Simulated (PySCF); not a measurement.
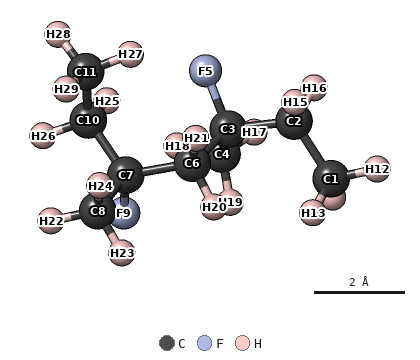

Figure 1. The structure (ball-and-stick view, seen at a tilt; atoms are numbered from 1 in the order of the input). Bond lengths as drawn: C–C 1.52 to 1.54 Å, C–F 1.39 Å and C–H 1.09 Å.

**NMR shielding calculation, with input and output: C₉H₁₈F₂**

- system: C₉H₁₈F₂
- method: GIAO PBE0/6-31G* NMR shielding, non-relativistic, gas phase (PySCF 2.14.0)

The geometry comes from this level: GFN1-xTB. Figures and captions count atoms from 1; the log counts them from 0 in places.

Log
```
coarse grid: 23112 points
cycle   1  E = -552.7938983090  dE =  9.991e-01  |g| = 8.070e-01  |ddm| = 4.504e+00
cycle   2  E = -552.7471195510  dE =  4.678e-02  |g| = 9.986e-01  |ddm| = 1.491e+00
cycle   3  E = -552.9265280777  dE = -1.794e-01  |g| = 1.029e-01  |ddm| = 8.364e-01
cycle   4  E = -552.9285578438  dE = -2.030e-03  |g| = 3.182e-02  |ddm| = 1.149e-01
cycle   5  E = -552.9287875039  dE = -2.297e-04  |g| = 3.392e-03  |ddm| = 3.270e-02
cycle   6  E = -552.9287897704  dE = -2.266e-06  |g| = 1.350e-03  |ddm| = 4.324e-03
final grid: 332136 points
cycle   7  E = -552.8665553360  dE = -1.042e-04  |g| = 1.286e-02  |ddm| = 5.009e-02
cycle   8  E = -552.8665376752  dE =  1.766e-05  |g| = 1.615e-02  |ddm| = 2.678e-02
cycle   9  E = -552.8665966371  dE = -5.896e-05  |g| = 1.816e-03  |ddm| = 1.452e-02
cycle  10  E = -552.8665971832  dE = -5.461e-07  |g| = 3.593e-04  |ddm| = 1.688e-03
cycle  11  E = -552.8665972066  dE = -2.336e-08  |g| = 5.374e-05  |ddm| = 3.080e-04
cycle  12  E = -552.8665972072  dE = -6.223e-10  |g| = 2.141e-05  |ddm| = 7.828e-05
```

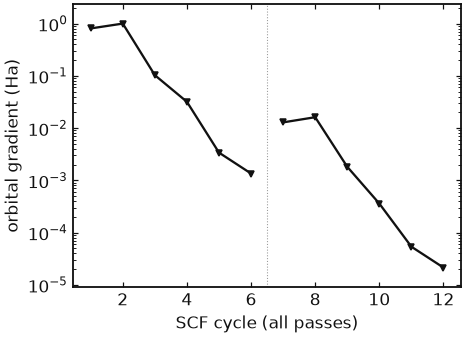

Figure 2. Convergence of the self-consistent field: orbital gradient against the SCF cycle. The dotted line marks the change from a coarse to the final integration grid. The first 6 cycles use a coarse grid, the final grid takes over at cycle 7, and the field converges after 12 cycles in all.

```
converged SCF energy = -552.8665972072

GIAO shielding tensors (ppm)
atom      isotropic    diamagn.    paramagn.     s11        s22        s33       span
  0 C      184.053     247.810     -63.757    176.637    181.608    193.914     17.277
  1 C      157.081     247.066     -89.985    143.868    147.176    180.199     36.331
  2 C      104.134     234.626    -130.491     77.411     80.574    154.418     77.007
  3 C      171.018     252.180     -81.162    161.857    166.095    185.103     23.246
  4 F      363.450     475.030    -111.580    347.781    357.859    384.710     36.928
  5 C      152.613     252.578     -99.965    138.242    148.081    171.516     33.274
  6 C      104.301     235.100    -130.799     78.754     79.597    154.550     75.796
  7 C      167.243     251.990     -84.747    148.772    158.176    194.782     46.011
  8 F      359.602     474.756    -115.155    338.946    352.236    387.622     48.676
  9 C      162.035     246.557     -84.522    149.511    159.346    177.247     27.736
 10 C      183.304     249.013     -65.709    177.673    177.900    194.338     16.665
 11 H       31.256      28.688       2.568     26.628     28.371     38.769     12.141
 12 H       31.489      30.550       0.938     26.454     31.805     36.207      9.753
 13 H       31.342      29.896       1.446     26.629     31.015     36.381      9.752
 14 H       30.501      31.648      -1.147     26.693     30.432     34.379      7.686
 15 H       30.520      31.335      -0.816     26.429     29.958     35.172      8.743
 16 H       31.180      31.388      -0.209     26.980     29.719     36.840      9.860
 17 H       30.133      32.155      -2.022     25.227     31.677     33.495      8.268
 18 H       30.905      32.427      -1.522     27.881     29.529     35.305      7.423
 19 H       30.363      34.433      -4.070     24.869     32.662     33.557      8.688
 20 H       30.475      34.390      -3.915     27.011     32.033     32.379      5.368
 21 H       31.114      30.716       0.398     27.194     29.073     37.075      9.881
 22 H       30.993      31.198      -0.205     26.913     30.099     35.968      9.054
 23 H       30.974      31.734      -0.760     27.409     29.758     35.754      8.346
 24 H       29.526      32.246      -2.720     25.959     30.108     32.512      6.554
 25 H       30.606      31.454      -0.847     26.850     29.451     35.517      8.667
 26 H       31.017      31.355      -0.338     25.599     32.499     34.953      9.354
 27 H       31.258      29.536       1.722     26.911     28.104     38.761     11.850
 28 H       31.588      30.816       0.772     26.889     30.718     37.157     10.267
```

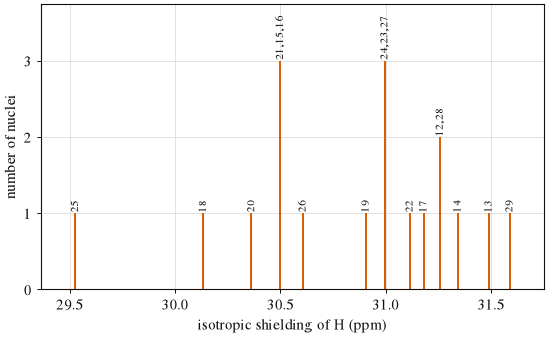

Figure 3. Isotropic shieldings of the hydrogen nuclei in this fixed geometry, labelled by atom number; shielding grows to the right, so chemical shift grows to the left. The least shielded is H25 (29.5 ppm), the most shielded H29 (31.6 ppm).

This output came from the following input.

The input
```
{"job": {"xc": "PBE0", "basis": "6-31G*", "grid": 3, "kind": "nmr", "pop": false}, "charge": 0, "multiplicity": 1}
C     -3.197823    -0.053419    -0.773876
C     -2.255114     1.007596    -0.211021
C     -1.029528     0.442747     0.521644
C     -1.409098    -0.461623     1.686409
F     -0.412955     1.562312     1.070958
C     -0.032412    -0.177151    -0.465239
C      1.240911    -0.794843     0.127743
C      2.096929    -1.392825    -0.987159
F      0.837233    -1.877619     0.900942
C      2.048006     0.104915     1.066369
C      2.569636     1.380449     0.409300
H     -4.035554     0.432767    -1.274422
H     -2.688979    -0.688712    -1.499536
H     -3.594693    -0.684120     0.021729
H     -1.903956     1.655464    -1.019899
H     -2.798470     1.635632     0.501147
H     -2.231624    -0.019137     2.247944
H     -0.558437    -0.579531     2.354189
H     -1.705504    -1.444608     1.325319
H     -0.546796    -0.968064    -1.017690
H      0.257985     0.595243    -1.182472
H      2.977934    -1.870020    -0.559705
H      1.519700    -2.144047    -1.525345
H      2.412688    -0.622107    -1.688101
H      1.422810     0.367808     1.922234
H      2.888780    -0.485445     1.443808
H      1.745461     1.998277     0.054320
H      3.138505     1.956686     1.139318
H      3.224459     1.151325    -0.432083
```

The first line tells a small driver script what to run in PySCF; the rest is the geometry in Å.

Command:
```bash
OMP_NUM_THREADS=1 python <driver script> task.json out
```

Key numbers

```tsv
quantity	value
outcome	converged
total energy	−552.866597 hartree
HOMO	−8.05 eV
LUMO	2.47 eV
dipole moment	1.43 D
isotropic shielding, C	104.1 to 184.1 ppm
isotropic shielding, F	359.6 to 363.4 ppm
isotropic shielding, H	29.5 to 31.6 ppm
hardware	1 CPU thread, shared host
wall time	53 s
peak memory	1.1 GiB
```

Hardware: one thread of Intel Xeon Platinum 8488C. The machine was shared with other jobs.
